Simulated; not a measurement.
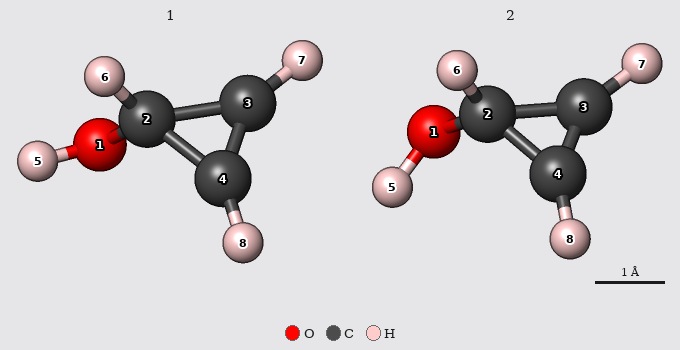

Two geometries of C$_{3}$H$_{4}$O (coarse preliminary run), drawn at one scale. One is the start of a relaxation, the other its converged end. A ball-and-stick model, seen at a tilt.

Level of theory: RKS PBE-D4/def2-SVP. Set-up: force threshold 0.03 eV/Å; at most 200 steps.

Q: Which geometry has the lower energy?

A: Structure 1 is the relaxed one. The start comes from a force field. The atom that moves furthest after the best rigid fit is H5 (0.44 Å). Largest moves by element: H 0.44 Å, O 0.22 Å, C 0.12 Å. Near-neighbour distances that change, for instance: C3–C4 1.205 → 1.318 Å, C2–C4 1.415 → 1.501 Å, C2–C3 1.412 → 1.485 Å, O1–H5 1.016 → 0.974 Å. Bond angles that change, for instance: C4–C2–H6 115.3° → 120.7°, C2–O1–H5 112.0° → 106.9°, C2–C4–H8 143.1° → 147.9°. Among other motions, torsion angles change about O1–C2 by about 45°. Over 9 accepted moves (10 points after the start) the energy falls by 18.9 kcal/mol. Largest force component: 11 eV/Å at the start, 0.016 eV/Å at the end. The line search rejected the trial step at point 7 of the run, counted from 0. The run took about 19 core-seconds on a shared host.
